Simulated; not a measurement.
# CH$_{2}$F$_{3}$: geometry relaxation (part 2 of 2)

The same run, continued: CH$_{2}$F$_{3}$, multiplicity 2; UKS PBE0-D4/def2-SVP. The input holds or restrains some coordinates.

Geometry of the input (Å):
```
F  -0.4187  1.0476  -0.7435
C  0.2774  0.1094  0.3303
F  -0.1294  -0.9587  -0.4799
F  1.2980  -0.6722  1.0896
H  -0.6251  0.1116  -1.3354
H  -0.4021  0.3622  1.1390
```

## Trajectory as extended XYZ, continued
```
6
Properties=species:S:1:pos:R:3:forces:R:3 step=4 energy=-9198.57593
F    -0.3562    1.0566   -0.7293   -3.1939   1.5286  -5.7804
C     0.2966    0.1010    0.3563    2.4884  -3.4188   4.5573
F    -0.2086   -0.9833   -0.5143   -0.0651   0.0909  -0.2127
F     1.2937   -0.5882    1.0104    0.0326  -0.2080  -0.0358
H    -0.5687    0.0784   -1.2460    0.6530   2.1041   1.5420
H    -0.4568    0.3354    1.1230    0.0851  -0.0968  -0.0704
6
Properties=species:S:1:pos:R:3:forces:R:3 step=5 energy=-9198.61729
F    -0.3359    1.0573   -0.7638   -2.1770   2.4320  -3.9046
C     0.2969    0.1562    0.3787    2.4218  -2.5777   4.1772
F    -0.2291   -0.9445   -0.5718    0.0582  -0.9264   0.0758
F     1.2975   -0.6048    0.9656   -0.5625   0.2064  -0.2859
H    -0.5321    0.0099   -1.1291    0.0431   0.9946  -0.0719
H    -0.4971    0.3258    1.1206    0.2163  -0.1289   0.0094
6
Properties=species:S:1:pos:R:3:forces:R:3 step=6 energy=-9198.64453
F    -0.3401    1.0597   -0.7590   -2.2281   1.9642  -4.0770
C     0.2987    0.1616    0.3825    2.2549  -2.8138   4.0444
F    -0.2294   -0.9680   -0.5673   -0.0613  -0.0668  -0.1024
F     1.2853   -0.5997    0.9623   -0.2205   0.1124  -0.1564
H    -0.5284    0.0205   -1.1510    0.1766   0.8618   0.3250
H    -0.4860    0.3258    1.1325    0.0785  -0.0578  -0.0337
6
Properties=species:S:1:pos:R:3:forces:R:3 step=7 energy=-9198.66211
F    -0.3338    1.0573   -0.7636   -1.8134   1.9218  -3.5021
C     0.3055    0.1872    0.3993    1.9854  -2.4481   3.7561
F    -0.2390   -0.9789   -0.5883   -0.1108   0.0668  -0.1512
F     1.2781   -0.5981    0.9471   -0.1692   0.1749  -0.2299
H    -0.5196    0.0096   -1.1334    0.0939   0.3179   0.1398
H    -0.4912    0.3229    1.1390    0.0142  -0.0333  -0.0128
6
Properties=species:S:1:pos:R:3:forces:R:3 step=8 energy=-9198.70189
F    -0.3198    1.0518   -0.7697   -1.2352   1.9528  -2.7801
C     0.3098    0.2138    0.4216    1.4565  -1.5748   3.5887
F    -0.2592   -0.9876   -0.6079   -0.2068  -0.1475  -0.3237
F     1.2709   -0.5874    0.9187    0.0283   0.0932  -0.2925
H    -0.5002   -0.0051   -1.1154   -0.0628  -0.2955  -0.0978
H    -0.5013    0.3144    1.1527    0.0199  -0.0283  -0.0946
6
Properties=species:S:1:pos:R:3:forces:R:3 step=9 energy=-9199.02602
F    -0.2753    1.0348   -0.7838    0.8205   1.9063  -0.0868
C     0.3335    0.3115    0.4905    0.0982   0.1795   2.9359
F    -0.3164   -1.0301   -0.6775   -0.6951  -0.6379  -0.8826
F     1.2580   -0.5656    0.8524   -0.0913   0.7780  -0.9747
H    -0.4642   -0.0421   -1.0552   -0.4045  -2.2972  -0.6018
H    -0.5356    0.2915    1.1737    0.2723   0.0713  -0.3900
6
Properties=species:S:1:pos:R:3:forces:R:3 step=10 energy=-9199.90714
F    -0.1449    0.9960   -0.7885    2.1166   2.0904   2.6608
C     0.3480    0.4591    0.6209   -1.3187  -0.1295   0.4456
F    -0.4543   -1.1164   -0.7589   -0.7368   0.3009  -0.8132
F     1.2506   -0.4681    0.7010   -0.2464   1.4979  -0.6729
H    -0.3947   -0.0863   -0.9763   -0.9157  -4.3089  -0.7671
H    -0.6047    0.2156    1.2019    1.1011   0.5492  -0.8531
6
Properties=species:S:1:pos:R:3:forces:R:3 step=11 energy=-9200.21925
F    -0.0239    0.9205   -0.7543    1.5533   2.9359   3.3448
C     0.3507    0.5381    0.7395   -2.0980  -0.3522  -2.1738
F    -0.6056   -1.1720   -0.8686    0.0583   1.2118  -0.1272
F     1.2664   -0.3247    0.6030    0.5587   0.1808   0.5736
H    -0.3528   -0.1388   -0.9513   -1.4922  -4.6674  -0.9090
H    -0.6348    0.1769    1.2318    1.4198   0.6911  -0.7083
6
Properties=species:S:1:pos:R:3:forces:R:3 step=12 energy=-9200.31754
F    -0.0195    0.8722   -0.7592    1.9707   3.5272   3.8156
C     0.3210    0.4745    0.7387   -1.0538   2.4865  -3.0666
F    -0.6545   -1.1204   -0.9129   -0.4117  -0.9969  -0.1346
F     1.3219   -0.2539    0.6988    1.4986  -1.1999   0.1540
H    -0.3897   -0.1600   -1.0170   -1.2640  -3.3943  -0.9000
H    -0.5791    0.1874    1.2517   -0.7398  -0.4227   0.1315
6
Properties=species:S:1:pos:R:3:forces:R:3 step=13 energy=-9200.32823
F    -0.0096    0.8628   -0.7568    2.2308   3.3087   4.0467
C     0.3185    0.5104    0.7552    2.0008  -0.2051  -3.5229
F    -0.7235   -1.1280   -0.9234   -0.0710  -0.0209  -0.1266
F     1.4103   -0.2343    0.7457   -2.0959   1.3574   0.1629
H    -0.4007   -0.1597   -1.0227   -1.5741  -4.0065  -0.7607
H    -0.5949    0.1486    1.2020   -0.4905  -0.4336   0.2006
6
Properties=species:S:1:pos:R:3:forces:R:3 step=14 energy=-9200.41207
F     0.0037    0.8705   -0.7646    2.2197   3.0812   3.6704
C     0.3406    0.5114    0.7438   -0.5149   0.4547  -2.6943
F    -0.7323   -1.1286   -0.9040    0.0216   0.2698  -0.1000
F     1.3866   -0.2175    0.7529   -0.2098   0.2472   0.0039
H    -0.4060   -0.1510   -1.0051   -1.6500  -4.0656  -0.7424
H    -0.5925    0.1151    1.1772    0.1334   0.0127  -0.1376
6
Properties=species:S:1:pos:R:3:forces:R:3 step=15 energy=-9200.42903
F     0.0310    0.8567   -0.7715    2.3445   3.1185   3.6039
C     0.3427    0.5112    0.7455   -0.7194   0.5734  -2.7083
F    -0.7794   -1.1106   -0.8945   -0.0294   0.0676  -0.0612
F     1.4121   -0.1728    0.7835    0.0427   0.0717  -0.0082
H    -0.4179   -0.1520   -0.9954   -1.7477  -3.8546  -0.7484
H    -0.5885    0.0674    1.1324    0.1093   0.0234  -0.0778
6
Properties=species:S:1:pos:R:3:forces:R:3 step=16 energy=-9200.44717
F     0.1173    0.8059   -0.7957    2.4920   2.8492   3.5469
C     0.3384    0.5095    0.7474   -0.1630   0.0142  -2.6047
F    -0.9277   -1.0654   -0.8849    0.1068   0.2914   0.0121
F     1.4962   -0.0344    0.8786   -0.6911   0.3407  -0.0756
H    -0.4518   -0.1487   -0.9800   -2.2022  -3.7084  -0.7307
H    -0.5723   -0.0670    1.0346    0.4575   0.2128  -0.1480
6
Properties=species:S:1:pos:R:3:forces:R:3 step=17 energy=-9200.46082
F     0.1459    0.7801   -0.7994    2.6022   2.8213   3.4413
C     0.3366    0.5039    0.7515   -0.3409   0.2217  -2.6980
F    -1.0003   -1.0305   -0.8760    0.1898   0.1792  -0.0272
F     1.5112    0.0312    0.9196   -0.2487   0.1383  -0.0279
H    -0.4487   -0.1584   -0.9855   -2.4311  -3.4955  -0.6585
H    -0.5445   -0.1264    0.9899    0.2286   0.1350  -0.0298
6
Properties=species:S:1:pos:R:3:forces:R:3 step=18 energy=-9200.46995
F     0.2162    0.7111   -0.8254    2.7728   2.6527   3.5926
C     0.3297    0.4745    0.7395   -0.1833   0.6561  -2.7042
F    -1.1001   -0.9723   -0.8953   -0.0034   0.0057  -0.0136
F     1.5331    0.1557    0.9983    0.0785  -0.0488  -0.0162
H    -0.4881   -0.1508   -0.9990   -2.6523  -3.2248  -0.6867
H    -0.4907   -0.2182    0.9821   -0.0122  -0.0409  -0.1720
6
Properties=species:S:1:pos:R:3:forces:R:3 step=19 energy=-9200.46642 accepted=F
F     0.2712    0.6252   -0.8253    3.0932   2.8343   3.4333
C     0.3296    0.4850    0.7542    0.1405  -0.2072  -2.9365
F    -1.2118   -0.9110   -0.9030    0.0242   0.0631  -0.0349
F     1.5463    0.2684    1.0771   -0.1643   0.1895  -0.0290
H    -0.5216   -0.1518   -1.0169   -2.9364  -2.9917  -0.5274
H    -0.4135   -0.3158    0.9139   -0.1572   0.1121   0.0945
6
Properties=species:S:1:pos:R:3:forces:R:3 step=20 energy=-9200.47633
F     0.2294    0.6896   -0.8216    2.8730   2.7611   3.5025
C     0.3317    0.4821    0.7482   -0.1261   0.3321  -2.8399
F    -1.1313   -0.9573   -0.8951   -0.0173  -0.0142   0.0040
F     1.5398    0.1843    1.0184   -0.0047   0.0323   0.0161
H    -0.4971   -0.1533   -0.9972   -2.6979  -3.1237  -0.6591
H    -0.4725   -0.2456    0.9473   -0.0270   0.0123  -0.0236
6
Properties=species:S:1:pos:R:3:forces:R:3 step=21 energy=-9200.47678
F     0.2556    0.6558   -0.8279    2.9764   2.6844   3.5064
C     0.3312    0.4738    0.7465    0.0771   0.2271  -2.8142
F    -1.1812   -0.9285   -0.8999    0.0421   0.0545   0.0020
F     1.5482    0.2404    1.0549   -0.2043   0.0667  -0.0575
H    -0.5089   -0.1527   -1.0032   -2.8686  -3.0522  -0.6316
H    -0.4449   -0.2889    0.9297   -0.0227   0.0195  -0.0052
6
Properties=species:S:1:pos:R:3:forces:R:3 step=22 energy=-9200.47733
F     0.2500    0.6643   -0.8272    2.9615   2.6951   3.4919
C     0.3319    0.4739    0.7459   -0.0731   0.2942  -2.8182
F    -1.1695   -0.9338   -0.8958    0.0070   0.0108  -0.0021
F     1.5455    0.2285    1.0470   -0.0677   0.0331  -0.0238
H    -0.5056   -0.1529   -1.0010   -2.8181  -3.0486  -0.6370
H    -0.4522   -0.2801    0.9312   -0.0096   0.0155  -0.0108
6
Properties=species:S:1:pos:R:3:forces:R:3 step=23 energy=-9200.47752
F     0.2545    0.6588   -0.8282    2.9810   2.6770   3.4884
C     0.3325    0.4703    0.7454   -0.1412   0.3442  -2.8342
F    -1.1773   -0.9281   -0.8964    0.0003  -0.0012  -0.0005
F     1.5459    0.2389    1.0519    0.0015   0.0027  -0.0060
H    -0.5069   -0.1532   -1.0012   -2.8377  -3.0199  -0.6403
H    -0.4486   -0.2868    0.9287   -0.0039  -0.0029  -0.0073
```

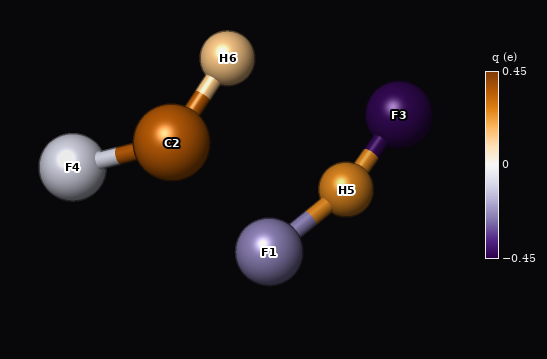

Mulliken charges, as the colour of each atom (ball-and-stick view, seen on its broad side; atoms are numbered from 1 in the order of the input; Mulliken charges depend strongly on the basis). By element: F −0.43 to −0.08, C +0.36 and H +0.14 to +0.25 e.

Cost: the PBE0-D4/def2-SVP run behind this (6 atoms in its input) took 20 s (wall time) on 4 threads of Arm Neoverse V1. The command was `dft run in.yaml --threads 4 --pin off --events-out ev --progress --plain --max-ram 9574MiB`. The host was shared, and the program was a development build.
